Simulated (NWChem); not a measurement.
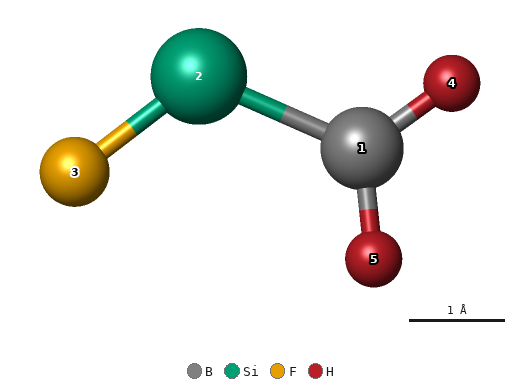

Fig. 1: The structure (ball-and-stick view, seen on its broad side; atoms are numbered from 1 in the order of the input). Bond lengths as drawn: B–H 1.17 Å, B–Si 1.88 Å and F–Si 1.65 Å.

# Energy and gradient calculation, with input and output: BSiH₂F

BSiH₂F, multiplicity 3, SMILES B[Si]F, computed with SOGGA11-X/STO-3G, UKS (NWChem 7.3.0).

The run did not end well. The geometry comes from this level: GFN2-xTB.

Input file
```
start mol
title "BFH2Si"
memory stack 880 mb heap 220 mb global 1100 mb

geometry units angstroms noautosym nocenter noautoz
  B      0.234950     0.685700    -0.124130
  Si    -0.890020    -0.807470    -0.293660
  F     -0.519870    -2.176130     0.558950
  H     -0.000350     1.667090    -0.717680
  H      1.175290     0.630810     0.576520
end

basis spherical
  B library STO-3G
  Si library STO-3G
  F library STO-3G
  H library STO-3G
end

basis "cd basis" spherical
  B library "weigend coulomb fitting"
  Si library "weigend coulomb fitting"
  F library "weigend coulomb fitting"
  H library "weigend coulomb fitting"
end

dft
  xc sogga11-x
  mult 3
  grid coarse
  convergence lshift 1 nodiis
  maxiter 50
  print low
end

task dft gradient
```

Launch command:
```bash
nwchem mol.nw > mol.out
```

Log
```
Northwest Computational Chemistry Package (NWChem) 7.3.0
             --------------------------------------------------------

           Job information
           ---------------

    nwchem branch   = 7.3.0
    use scalapack   = T
    input           = mol.nw
    prefix          = mol.
    data base       = ./mol.db
    status          = startup
    nproc           =        1

           Memory information
           ------------------

    heap     =     28835836 doubles =      220.0 Mbytes
    stack    =    115343361 doubles =      880.0 Mbytes
    global   =    144179200 doubles =     1100.0 Mbytes (distinct from heap & stack)
    total    =    288358397 doubles =     2200.0 Mbytes
    verify   = yes
    hardfail = no

           Directory information
           ---------------------

  0 permanent = .
  0 scratch   = .

                                NWChem Input Module
                                -------------------

                                      BFH2Si
                                      ------

 Scaling coordinates for geometry "geometry" by  1.889725989
 (inverse scale =  0.529177249)

                             Geometry "geometry" -> ""
                             -------------------------

 Output coordinates in angstroms (scale by  1.889725989 to convert to a.u.)

  No.       Tag          Charge          X              Y              Z
 ---- ---------------- ---------- -------------- -------------- --------------
    1 B                    5.0000     0.23495000     0.68570000    -0.12413000
    2 Si                  14.0000    -0.89002000    -0.80747000    -0.29366000
    3 F                    9.0000    -0.51987000    -2.17613000     0.55895000
    4 H                    1.0000    -0.00035000     1.66709000    -0.71768000
    5 H                    1.0000     1.17529000     0.63081000     0.57652000

      Atomic Mass
      -----------

      B                 11.009310
      Si                27.976930
      F                 18.998400
      H                  1.007825

 Effective nuclear repulsion energy (a.u.)      80.8302374476

            Nuclear Dipole moment (a.u.)
            ----------------------------
        X                 Y               Z
 ---------------- ---------------- ----------------
   -27.9479513300   -47.5518364547     0.2976318432

            XYZ format geometry
            -------------------
     5
 geometry
 B                     0.23495000     0.68570000    -0.12413000
 Si                   -0.89002000    -0.80747000    -0.29366000
 F                    -0.51987000    -2.17613000     0.55895000
 H                    -0.00035000     1.66709000    -0.71768000
 H                     1.17529000     0.63081000     0.57652000

 ==============================================================================
                                internuclear distances
 ------------------------------------------------------------------------------
       center one      |      center two      | atomic units |  angstroms
 ------------------------------------------------------------------------------
    2 Si               |   1 B                |     3.54738  |     1.87719
    3 F                |   2 Si               |     3.12645  |     1.65444
    4 H                |   1 B                |     2.21251  |     1.17081
    5 H                |   1 B                |     2.21845  |     1.17395
 ------------------------------------------------------------------------------
                         number of included internuclear distances:          4
 ==============================================================================

 ==============================================================================
                                 internuclear angles
 ------------------------------------------------------------------------------
        center 1       |       center 2       |       center 3       |  degrees
 ------------------------------------------------------------------------------
    2 Si               |   1 B                |   4 H                |   120.03
    2 Si               |   1 B                |   5 H                |   119.78
    4 H                |   1 B                |   5 H                |   120.18
    1 B                |   2 Si               |   3 F                |   118.52
 ------------------------------------------------------------------------------
                            number of included internuclear angles:          4
 ==============================================================================

                      Basis "ao basis" -> "" (spherical)
                      -----
  [basis functions not shown]

 Summary of "ao basis" -> "" (spherical)
 ------------------------------------------------------------------------------
       Tag                 Description            Shells   Functions and Types
 ---------------- ------------------------------  ------  ---------------------
 B                           STO-3G                  3        5   2s1p
 Si                          STO-3G                  5        9   3s2p
 F                           STO-3G                  3        5   2s1p
 H                           STO-3G                  1        1   1s

                      Basis "cd basis" -> "" (spherical)
                      -----
  [basis functions not shown]

 Summary of "cd basis" -> "" (spherical)
 ------------------------------------------------------------------------------
       Tag                 Description            Shells   Functions and Types
 ---------------- ------------------------------  ------  ---------------------
 B                  weigend coulomb fitting         15       49   6s4p3d1f1g
 Si                 weigend coulomb fitting         17       51   8s4p3d1f1g
 F                  weigend coulomb fitting         15       49   6s4p3d1f1g
 H                  weigend coulomb fitting          5       11   3s1p1d

                                 NWChem DFT Module
                                 -----------------

                                      BFH2Si

  Caching 1-el integrals
   Time after variat. SCF:      0.1
   Time prior to 1st pass:      0.1

           Memory utilization after 1st SCF pass:
           Heap Space remaining (MW):        0.00                 635
          Stack Space remaining (MW):      115.29           115293372

   convergence    iter        energy       DeltaE   RMS-Dens  Diis-err    time
 ---------------- ----- ----------------- --------- --------- ---------  ------
 d= 0,ls=0.0          1   -410.0908132362 -4.91D+02  3.59D-02               0.2
                                                     5.43D-02
 d= 0,ls=0.0          2   -409.8186508821  2.72D-01  4.78D-02               0.3
                                                     6.17D-02
 d= 0,ls=0.0          3   -409.9695947360 -1.51D-01  7.87D-02               0.3
                                                     9.22D-02
 d= 0,ls=0.0          4   -407.7206579439  2.25D+00  1.05D-01               0.4
                                                     1.12D-01
 d= 0,ls=0.0          5   -409.1838611357 -1.46D+00  1.83D-01               0.4
                                                     1.36D-01
 d= 0,ls=1.0          6   -401.3235406369  7.86D+00  1.72D-01               0.5
                                                     1.30D-01
 d= 0,ls=1.0          7   -408.1384214261 -6.81D+00  8.22D-02               0.6
                                                     9.16D-02
 d= 0,ls=1.0          8   -409.3823778617 -1.24D+00  3.37D-02               0.6
                                                     4.19D-02
 d= 0,ls=1.0          9   -409.9800765734 -5.98D-01  1.13D-02               0.7
                                                     1.30D-02
 d= 0,ls=1.0         10   -410.0772035634 -9.71D-02  6.58D-03               0.8
                                                     9.39D-03
  Resetting Diis
 d= 0,ls=1.0         11   -410.1233053439 -4.61D-02  4.33D-03               0.8
                                                     6.97D-03
 d= 0,ls=1.0         12   -410.1478699362 -2.46D-02  3.01D-03               0.9
                                                     5.32D-03
 d= 0,ls=1.0         13   -410.1619591524 -1.41D-02  2.20D-03               1.0
                                                     4.18D-03
 d= 0,ls=1.0         14   -410.1705760395 -8.62D-03  1.66D-03               1.0
                                                     3.36D-03
 d= 0,ls=1.0         15   -410.1761405383 -5.56D-03  1.30D-03               1.1
                                                     2.76D-03
 d= 0,ls=1.0         16   -410.1798932917 -3.75D-03  1.04D-03               1.2
                                                     2.30D-03
 d= 0,ls=1.0         17   -410.1825085832 -2.62D-03  8.55D-04               1.2
                                                     1.95D-03
 d= 0,ls=1.0         18   -410.1843750554 -1.87D-03  7.10D-04               1.3
                                                     1.66D-03
 d= 0,ls=1.0         19   -410.1857296646 -1.35D-03  5.94D-04               1.4
                                                     1.42D-03
 d= 0,ls=1.0         20   -410.1867243283 -9.95D-04  5.01D-04               1.4
                                                     1.22D-03
 d= 0,ls=1.0         21   -410.1874606161 -7.36D-04  4.24D-04               1.5
                                                     1.06D-03
 d= 0,ls=1.0         22   -410.1880087128 -5.48D-04  3.61D-04               1.6
                                                     9.12D-04
 d= 0,ls=1.0         23   -410.1884183316 -4.10D-04  3.07D-04               1.6
                                                     7.90D-04
 d= 0,ls=1.0         24   -410.1887253243 -3.07D-04  2.62D-04               1.7
                                                     6.85D-04
 d= 0,ls=1.0         25   -410.1889558791 -2.31D-04  2.24D-04               1.8
                                                     5.94D-04
 d= 0,ls=1.0         26   -410.1891292983 -1.73D-04  1.92D-04               1.9
                                                     5.16D-04
 d= 0,ls=1.0         27   -410.1892599002 -1.31D-04  1.65D-04               1.9
                                                     4.48D-04
 d= 0,ls=1.0         28   -410.1893583535 -9.85D-05  1.42D-04               2.0
                                                     3.89D-04
 d= 0,ls=1.0         29   -410.1894326333 -7.43D-05  1.22D-04               2.1
                                                     3.38D-04
 d= 0,ls=1.0         30   -410.1894887155 -5.61D-05  1.05D-04               2.2
                                                     2.94D-04
 d= 0,ls=1.0         31   -410.1895310856 -4.24D-05  9.09D-05               2.2
                                                     2.56D-04
 d= 0,ls=1.0         32   -410.1895631153 -3.20D-05  7.85D-05               2.3
                                                     2.22D-04
 d= 0,ls=1.0         33   -410.1895873417 -2.42D-05  6.80D-05               2.4
                                                     1.93D-04
 d= 0,ls=1.0         34   -410.1896056759 -1.83D-05  5.89D-05               2.4
                                                     1.68D-04
 d= 0,ls=1.0         35   -410.1896195580 -1.39D-05  5.12D-05               2.5
                                                     1.46D-04
 d= 0,ls=1.0         36   -410.1896300745 -1.05D-05  4.45D-05               2.6
                                                     1.27D-04
 d= 0,ls=1.0         37   -410.1896380454 -7.97D-06  3.87D-05               2.6
                                                     1.11D-04
 d= 0,ls=1.0         38   -410.1896440899 -6.04D-06  3.37D-05               2.7
                                                     9.63D-05
 d= 0,ls=1.0         39   -410.1896486758 -4.59D-06  2.95D-05               2.8
                                                     8.38D-05
 d= 0,ls=1.0         40   -410.1896521568 -3.48D-06  2.57D-05               2.9
                                                     7.29D-05
 d= 0,ls=1.0         41   -410.1896548005 -2.64D-06  2.25D-05               2.9
                                                     6.35D-05
 d= 0,ls=1.0         42   -410.1896568092 -2.01D-06  1.97D-05               3.0
                                                     5.53D-05
 d= 0,ls=1.0         43   -410.1896583363 -1.53D-06  1.73D-05               3.1
                                                     4.82D-05
 d= 0,ls=1.0         44   -410.1896594979 -1.16D-06  1.52D-05               3.1
                                                     4.19D-05
 d= 0,ls=1.0         45   -410.1896603818 -8.84D-07  1.34D-05               3.2
                                                     3.65D-05
 d= 0,ls=1.0         46   -410.1896610548 -6.73D-07  1.18D-05               3.3
                                                     3.18D-05
 d= 0,ls=1.0         47   -410.1896615676 -5.13D-07  1.04D-05               3.3
                                                     2.77D-05
 d= 0,ls=1.0         48   -410.1896619584 -3.91D-07  9.16D-06               3.4
                                                     2.42D-05
 d= 0,ls=1.0         49   -410.1896622565 -2.98D-07  8.09D-06               3.5
                                                     2.11D-05
 d= 0,ls=1.0         50   -410.1896624840 -2.27D-07  7.15D-06               3.5
                                                     1.84D-05

      Calculation failed to converge
      ------------------------------

         Total DFT energy =     -410.189662657648
      One electron energy =     -732.589074453865
           Coulomb energy =      278.043052726046
    Exchange-Corr. energy =      -36.473878377397
 Nuclear repulsion energy =       80.830237447569

 Numeric. integr. density =       29.999999723115

     Total iterative time =      3.5s

     --------------------------
     Expectation value of S2:
     --------------------------
      <S2> =      2.0022 (Exact =     2.0000)

 ------------------------------------------------------------------------
 dft gradient failed                                                                                0
 ------------------------------------------------------------------------
 ------------------------------------------------------------------------
  current input line :
    36: task dft gradient
 ------------------------------------------------------------------------
 ------------------------------------------------------------------------
 This type of error is most commonly associated with calculations not reaching convergence criteria
 ------------------------------------------------------------------------

0:dft gradient failed:Received an Error in Communication
  Errorcode: -1
```

Outcome

| quantity | value |
| --- | --- |
| outcome | not converged |
| hardware | 1 thread of INTEL XEON PLATINUM @ 2.30GHz (Emerald Rapids), 24 GiB of memory available, shared host |
| wall time | 4.2 s |
| peak memory | 0.11 GiB |

Settings chosen away from the usual ones: level_shift set to 1.0; solver set to nodiis. The run did not converge. Its last values are not results. Notes on the run: dft gradient failed.
